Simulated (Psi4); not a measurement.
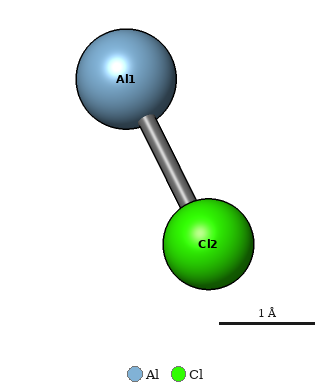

Figure 1. The input geometry (ball-and-stick view, seen at an oblique angle; atoms are numbered from 1 in the order of the input). Sticks mark near contacts. Bond lengths as drawn: Al–Cl 2.13 Å.

## Run report: AlCl, single-point calculation

- system: AlCl (aluminium monochloride), SMILES [Al][Cl]
- method: MP2/6-311G**, RHF (Psi4 1.11)

**The input (run.py)**
```python
import psi4

psi4.set_memory(1600000000)
psi4.set_num_threads(1)
psi4.core.set_output_file('alcl.out', False)

mol = psi4.geometry("""
0 1
Al     0.000000     0.000000     0.000000
Cl     0.000000     0.000000     2.130113
symmetry c1
no_reorient
no_com
""")

psi4.set_options({
    'basis': '6-311G**',
    'reference': 'rhf',
    'puream': True,
    'e_convergence': 1e-09,
    'd_convergence': 1e-08,
    'scf_type': 'pk',
    'num_frozen_docc': 10,
    'mp2_type': 'conv',
})

e_tot = psi4.energy("mp2", molecule=mol)
print('E =', round(e_tot, 9))
```

Run as:
```bash
python run.py
```

**The program's output**
```
=> Loading Basis Set <=

    Name: 6-311G**
    Role: ORBITAL
    Keyword: BASIS

         ---------------------------------------------------------
                                   SCF
                              RHF Reference
                        1 Threads,   1525 MiB Core
         ---------------------------------------------------------

  ==> Geometry <==

    Molecular point group: c1
    Full point group: C_inf_v

    Geometry (in Angstrom), charge = 0, multiplicity = 1:

       Center              X                  Y                   Z               Mass
    ------------   -----------------  -----------------  -----------------  -----------------
         AL           0.000000000000     0.000000000000     0.000000000000    26.981538530000
         CL           0.000000000000     0.000000000000     2.130113000000    34.968852682000

  Running in c1 symmetry.

  Rotational constants: A = ************  B =      0.10625  C =      0.10625 [cm^-1]
  Rotational constants: A = ************  B =   3185.15470  C =   3185.15470 [MHz]
  Nuclear repulsion =   54.902328448335837

  Charge       = 0
  Multiplicity = 1
  Electrons    = 30
  Nalpha       = 15
  Nbeta        = 15

  ==> Algorithm <==

  SCF Algorithm Type is PK.
  DIIS enabled.
  MOM disabled.
  Fractional occupation disabled.
  Guess Type is SAD.
  Energy threshold   = 1.00e-09
  Density threshold  = 1.00e-08
  Integral threshold = 1.00e-12

  ==> Primary Basis <==

  Basis Set: 6-311G**
    Blend: 6-311G**
    Number of shells: 24
    Number of basis functions: 52
    Number of Cartesian functions: 54
    Spherical Harmonics?: true
    Max angular momentum: 2

  ==> Integral Setup <==

  Using in-core PK algorithm.
   Calculation information:
      Number of atoms:                   2
      Number of AO shells:              24
      Number of primitives:             47
      Number of atomic orbitals:        54
      Number of basis functions:        52

      Integral cutoff                 1.00e-12
      Number of threads:                 1

  Performing in-core PK
  Using 1900262 doubles for integral storage.
  We computed 38565 shell quartets total.
  Whereas there are 45150 unique shell quartets.

  ==> DiskJK: Disk-Based J/K Matrices <==

    J tasked:                  Yes
    K tasked:                  Yes
    wK tasked:                  No
    Memory [MiB]:             1144
    Schwarz Cutoff:          1E-12

  Minimum eigenvalue in the overlap matrix is 2.6881605704E-02.
  Reciprocal condition number of the overlap matrix is 7.3936616872E-03.
    Using symmetric orthogonalization.

  ==> Pre-Iterations <==

  SCF Guess: Superposition of Atomic Densities via on-the-fly atomic UHF (no occupation information).

   -------------------------
    Irrep   Nso     Nmo
   -------------------------
     A         52      52
   -------------------------
    Total      52      52
   -------------------------

  ==> Iterations <==

                        Total Energy        Delta E     RMS |[F,P]|

   @RHF iter SAD:  -700.92968975696897   -7.00930e+02   0.00000e+00
   @RHF iter   1:  -701.47174286158133   -5.42053e-01   3.98080e-03 ADIIS/DIIS
   @RHF iter   2:  -701.48692072195922   -1.51779e-02   1.59902e-03 ADIIS/DIIS
   @RHF iter   3:  -701.48963607461235   -2.71535e-03   1.65566e-04 ADIIS/DIIS
   @RHF iter   4:  -701.48971606037821   -7.99858e-05   5.45930e-05 DIIS
   @RHF iter   5:  -701.48972894221311   -1.28818e-05   1.39335e-05 DIIS
   @RHF iter   6:  -701.48972991188020   -9.69667e-07   2.58295e-06 DIIS
   @RHF iter   7:  -701.48972994387498   -3.19948e-08   4.93219e-07 DIIS
   @RHF iter   8:  -701.48972994500934   -1.13437e-09   9.18714e-08 DIIS
   @RHF iter   9:  -701.48972994504618   -3.68345e-11   1.67450e-08 DIIS
   @RHF iter  10:  -701.48972994504675   -5.68434e-13   3.66657e-09 DIIS
  Energy and wave function converged.

  ==> Post-Iterations <==

    Orbital Energies [Eh]
    ---------------------

    Doubly Occupied:

       1A   -104.812751     2A    -58.523462     3A    -10.540584
       4A     -8.007839     5A     -8.006466     6A     -8.006466
       7A     -4.930729     8A     -3.240412     9A     -3.239596
      10A     -3.239596    11A     -1.072711    12A     -0.550806
      13A     -0.462702    14A     -0.462702    15A     -0.333561

    Virtual:

      16A      0.026760    17A      0.026760    18A      0.091668
      19A      0.176576    20A      0.176576    21A      0.224670
      22A      0.284794    23A      0.393018    24A      0.459737
      25A      0.459737    26A      0.632993    27A      0.632993
      28A      0.637464    29A      0.637464    30A      0.745530
      31A      0.834125    32A      0.834125    33A      0.904682
      34A      1.026644    35A      1.161398    36A      1.161398
      37A      1.241448    38A      1.241448    39A      1.513397
      40A      2.501604    41A      2.501604    42A      2.639418
      43A      4.501850    44A      8.613327    45A      8.613327
      46A      8.709733    47A     10.230418    48A     26.316199
      49A     26.316199    50A     26.690915    51A    122.585669
      52A    219.062687

    Final Occupation by Irrep:
              A
    DOCC [    15 ]
    NA   [    15 ]
    NB   [    15 ]

  @RHF Final Energy:  -701.48972994504675

   => Energetics <=

    Nuclear Repulsion Energy =             54.9023284483358367
    One-Electron Energy =               -1081.9233536951760470
    Two-Electron Energy =                 325.5312953017935342
    Total Energy =                       -701.4897299450467472

Computation Completed

Properties will be evaluated at   0.000000,   0.000000,   0.000000 [a0]

Properties computed using the SCF density matrix

 Multipole Moments:

 ------------------------------------------------------------------------------------
     Multipole            Electronic (a.u.)      Nuclear  (a.u.)        Total (a.u.)
 ------------------------------------------------------------------------------------

 L = 1.  Multiply by 2.5417464519 to convert [e a0] to [Debye]
 Dipole X            :         -0.0000000            0.0000000           -0.0000000
 Dipole Y            :          0.0000000            0.0000000            0.0000000
 Dipole Z            :        -69.1710001           68.4306132           -0.7403870
 Magnitude           :                                                    0.7403870

 ------------------------------------------------------------------------------------

	total time  =          0 seconds =       0.00 minutes
 MINTS: Wrapper to libmints.

   Calculation information:
      Number of threads:                 1
      Number of atoms:                   2
      Number of AO shells:              24
      Number of SO shells:              24
      Number of primitives:             47
      Number of atomic orbitals:        54
      Number of basis functions:        52

      Number of irreps:                  1
      Integral cutoff                 1.00e-12
      Number of functions per irrep: [  52 ]

 OEINTS: Overlap, kinetic, potential, dipole, and quadrupole integrals
         stored in file 35.

      Computing two-electron integrals...done
      Computed 206248 non-zero two-electron integrals.
        Stored in file 33.

  Module OCC Options:
  ----------------------------------------------------------------------------
  ACTIVE                        => (empty)
  BASIS_RELATIVISTIC            => (empty)
  BENCH                         => (empty)
  CACHELEVEL                    => (empty)
  CCL_ENERGY                    => (empty)
  CC_MAXITER                    => (empty)
  CC_TYPE                       => (empty)
  CEPA_OS_SCALE                 => (empty)
  CEPA_SOS_SCALE                => (empty)
  CEPA_SS_SCALE                 => (empty)
  CEPA_TYPE                     => (empty)
  CI_TYPE                       => (empty)
  CUBEPROP_BASIS_FUNCTIONS      => (empty)
  CUBEPROP_FILEPATH             => (empty)
  CUBEPROP_ISOCONTOUR_THRESHOLD => (empty)
  CUBEPROP_ORBITALS             => (empty)
  CUBEPROP_TASKS                => (empty)
  CUBIC_BASIS_TOLERANCE         => (empty)
  CUBIC_BLOCK_MAX_POINTS        => (empty)
  CUBIC_GRID_OVERAGE            => (empty)
  CUBIC_GRID_SPACING            => (empty)
  CUTOFF                        => (empty)
  DDX                           => (empty)
  DEBUG                         => (empty)
  DERTYPE                       => (empty)
  DF_BASIS_CC                   => (empty)
  DIE_IF_NOT_CONVERGED          => (empty)
  DIIS_MAX_VECS                 => (empty)
  DIIS_MIN_VECS                 => (empty)
  DKH_ORDER                     => (empty)
  DOCC                          => (empty)
  DO_DIIS                       => (empty)
  DO_LEVEL_SHIFT                => (empty)
  DO_SCS                        => (empty)
  DO_SOS                        => (empty)
  E3_SCALE                      => (empty)
  EA_POLES                      => (empty)
  EKT_EA                        => (empty)
  EKT_IP                        => (empty)
  EP_EA_POLES                   => (empty)
  EP_IP_POLES                   => (empty)
  EP_MAXITER                    => (empty)
  EXTERNAL_POTENTIAL_SYMMETRY   => (empty)
  E_CONVERGENCE                 => 1e-09           !
  FREEZE_CORE                   => (empty)
  FREEZE_CORE_POLICY            => (empty)
  FROZEN_DOCC                   => (empty)
  FROZEN_UOCC                   => (empty)
  INTEGRAL_PACKAGE              => (empty)
  IP_POLES                      => (empty)
  LEVEL_SHIFT                   => (empty)
  LITERAL_CFOUR                 => (empty)
  LS_THC_BASIS_TOLERANCE        => (empty)
  LS_THC_DF                     => (empty)
  LS_THC_PRUNING_SCHEME         => (empty)
  LS_THC_RADIAL_POINTS          => (empty)
  LS_THC_SPHERICAL_POINTS       => (empty)
  LS_THC_S_EPSILON              => (empty)
  LS_THC_WEIGHTS_TOLERANCE      => (empty)
  MAT_NUM_COLUMN_PRINT          => (empty)
  MAX_MOGRAD_CONVERGENCE        => (empty)
  MAX_RADIAL_MOMENT             => (empty)
  MBIS_D_CONVERGENCE            => (empty)
  MBIS_MAXITER                  => (empty)
  MBIS_PRUNING_SCHEME           => (empty)
  MBIS_RADIAL_POINTS            => (empty)
  MBIS_SPHERICAL_POINTS         => (empty)
  MOGRAD_DAMPING                => (empty)
  MOLDEN_WITH_VIRTUAL           => (empty)
  MO_MAXITER                    => (empty)
  MO_READ                       => (empty)
  MO_STEP_MAX                   => (empty)
  MO_WRITE                      => (empty)
  MP2_OS_SCALE                  => (empty)
  MP2_SOS_SCALE                 => (empty)
  MP2_SOS_SCALE2                => (empty)
  MP2_SS_SCALE                  => (empty)
  MP2_TYPE                      => CONV            !
  MP_TYPE                       => (empty)
  NAT_ORBS                      => (empty)
  NUM_FROZEN_DOCC               => 10              !
  NUM_FROZEN_UOCC               => (empty)
  NUM_GPUS                      => (empty)
  OCC_ORBS_PRINT                => (empty)
  OEPROP                        => (empty)
  OPT_METHOD                    => (empty)
  ORBITAL_OPTIMIZER_PACKAGE     => (empty)
  ORB_OPT                       => FALSE           !
  ORB_RESP_SOLVER               => (empty)
  ORTH_TYPE                     => (empty)
  OS_SCALE                      => (empty)
  PARENT_SYMMETRY               => (empty)
  PCG_BETA_TYPE                 => (empty)
  PCG_CONVERGENCE               => (empty)
  PCG_MAXITER                   => (empty)
  PCM                           => (empty)
  PE                            => (empty)
  PRINT                         => (empty)
  PRINT_NOONS                   => (empty)
  PROPERTIES                    => (empty)
  PROPERTIES_ORIGIN             => (empty)
  PUREAM                        => TRUE            !
  QC_MODULE                     => (empty)
  RAS1                          => (empty)
  RAS2                          => (empty)
  RAS3                          => (empty)
  RAS4                          => (empty)
  RELATIVISTIC                  => (empty)
  RELAXED                       => (empty)
  REMP_A                        => (empty)
  RESTRICTED_DOCC               => (empty)
  RESTRICTED_UOCC               => (empty)
  RMS_MOGRAD_CONVERGENCE        => (empty)
  R_CONVERGENCE                 => (empty)
  SCF_TYPE                      => PK              !
  SCREENING                     => (empty)
  SCS_TYPE                      => (empty)
  SOCC                          => (empty)
  SOS_TYPE                      => (empty)
  SPIN_SCALE_TYPE               => NONE            !
  SS_SCALE                      => (empty)
  SYMMETRIZE                    => (empty)
  TPDM_ABCD_TYPE                => (empty)
  WFN                           => (empty)
  WFN_TYPE                      => OMP2            !
  WRITER_FILE_LABEL             => (empty)
  ZORA_BASIS_TOLERANCE          => (empty)
  ZORA_NR_DEBUG                 => (empty)
  ZORA_PRUNING_SCHEME           => (empty)
  ZORA_RADIAL_POINTS            => (empty)
  ZORA_SPHERICAL_POINTS         => (empty)

 ==============================================================================
 ==============================================================================
 ==============================================================================

                             MP2

 ==============================================================================
 ==============================================================================
 ==============================================================================

	MO spaces per irreps...

	IRREP   FC    OCC   VIR  FV
	==============================
	   A    10     5    37    0
	==============================

	Memory is   1600 MB
	Cost of iabc is      0 MB
	Cost of abcd is      8 MB
	Switching to the incore algorithm for iabc..
	Switching to the incore algorithm for abcd..

	Computing MP2 energy using SCF MOs (Canonical MP2)...
	==============================================================================
	Nuclear Repulsion Energy (a.u.)    :    54.90232844833584
	SCF Energy (a.u.)                  :  -701.48972994504675
	REF Energy (a.u.)                  :  -701.48972994504675
	Alpha-Alpha Contribution (a.u.)    :    -0.02139496416418
	Alpha-Beta Contribution (a.u.)     :    -0.13674523404563
	Beta-Beta Contribution (a.u.)      :    -0.02139496416418
	Scaled_SS Correlation Energy (a.u.):    -0.01426330944278
	Scaled_OS Correlation Energy (a.u.):    -0.16409428085476
	SCS-MP2 Total Energy (a.u.)        :  -701.66808753534440
	SOS-MP2 Total Energy (a.u.)        :  -701.65382422590153
	SCSN-MP2 Total Energy (a.u.)       :  -701.56504021890464
	SCS-MP2-VDW Total Energy (a.u.)    :  -701.68615880878929
	SOS-PI-MP2 Total Energy (a.u.)     :  -701.68117327271068
	MP2 Correlation Energy (a.u.)      :    -0.17953516237399
	MP2 Total Energy (a.u.)            :  -701.66926510742076
	==============================================================================

	total time  =          0 seconds =       0.00 minutes
```

**Standard output**
```
E = -701.669265107
```

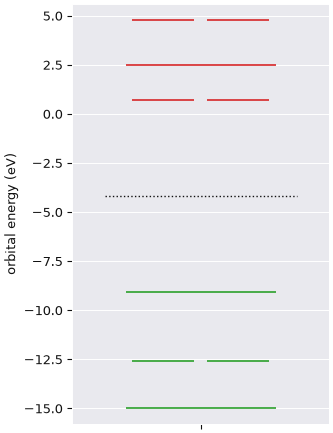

Figure 2. Orbital energies near the frontier (SCF reference); the dotted line parts filled from empty levels, and levels within 0.02 eV of each other stand side by side. Highest filled −9.08 eV, lowest empty 0.73 eV, 9.81 eV apart.

**Results in brief**

```csv
quantity,value
outcome,converged
total energy,−701.669265 hartree
SCF energy,−701.489730 hartree
MP2 energy,−701.669265 hartree
correlation energy,−0.179535 hartree
basis functions,52
HOMO of the SCF reference,−9.08 eV
LUMO of the SCF reference,0.73 eV
hardware,"1 thread of AMD EPYC (Zen 5), 16 GiB of memory available, shared host"
wall time,1.1 s
peak memory,0.22 GiB
```
